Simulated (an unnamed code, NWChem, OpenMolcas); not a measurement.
**Errors in the dipole moment**

6 molecules of light elements (H to F); the dipole moment in D, computed less measured. Shapes, held fixed at every level: PBE0-D4/def2-TZVP. No vibrational averaging. Dipoles are compared by magnitude; molecules under 1 D, whose direction can flip, are left out. Programs: unnamed code, NWChem 7.3.0, OpenMolcas 26.06. A level may come from different programs for different species; with the same settings they agree closely. Measured values: NIST CCCBDB.

Levels: A = PBE-D4/def2-TZVPP; B = B3LYP/6-31G* (Cartesian functions); C = PBE0/def2-SVP.

| molecule | measured | A | B | C |
| --- | --- | --- | --- | --- |
| C2H2O (ethenone) | 1.42 | -0.09 | -0.01 | -0.07 |
| C2HF3 (trifluoroethylene) | 1.40 | -0.31 | -0.29 | -0.19 |
| CH4O (methanol) | 1.70 | -0.14 | -0.03 | -0.03 |
| C2H4O (oxirane) | 1.89 | -0.19 | +0.01 | +0.04 |
| C3H5N (propanenitrile) | 4.02 | +0.01 | -0.14 | -0.13 |
| C2H7N (dimethylamine) | 1.03 | -0.16 | -0.04 | -0.07 |

Question: Which level does best on this set, which worst, and which err to one side?

Answer: 
```json
{"level": "PBE-D4/def2-TZVPP", "kind": "GGA", "mean error": "-0.147", "mean absolute error": "0.150", "worst case": "C2HF3"}
{"level": "B3LYP/6-31G* (Cartesian functions)", "kind": "global hybrid", "mean error": "-0.083", "mean absolute error": "0.087", "worst case": "C2HF3"}
{"level": "PBE0/def2-SVP", "kind": "global hybrid", "mean error": "-0.075", "mean absolute error": "0.088", "worst case": "C2HF3"}
```

On this set B3LYP/6-31G* (Cartesian functions) has the smallest mean absolute error and PBE-D4/def2-TZVPP the largest. PBE-D4/def2-TZVPP is too low in 5 of 6; B3LYP/6-31G* (Cartesian functions) is too low in 5 of 6; PBE0/def2-SVP is too low in 5 of 6. The levels differ in basis as well as in method. The tabulated value of C2HF3 is in doubt (older tables, estimates, or at odds with other calculations) and kept here. Over the 5 molecules whose values aren't doubted the mean absolute errors are A 0.118; B 0.046; C 0.068. The smallest two are near a tie. The set is small.

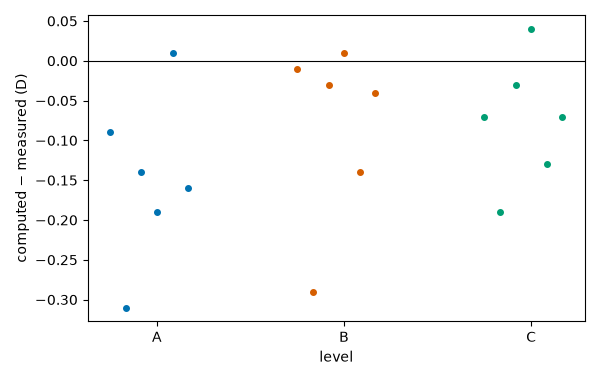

Errors of each level, one point a molecule.

Timing: PBE-D4/def2-TZVPP single point in the unnamed code (6 runs, 5 to 10 atoms), 0.85 to 1.8 s each on 2 to 4 threads; PBE0-D4/def2-TZVP vibrational analysis in the unnamed code (6 runs, 5 to 10 atoms), 15 to 67 s each on 2 to 4 threads. The times give a sense of scale. Some hosts were shared with other jobs. The unnamed code was a development build.
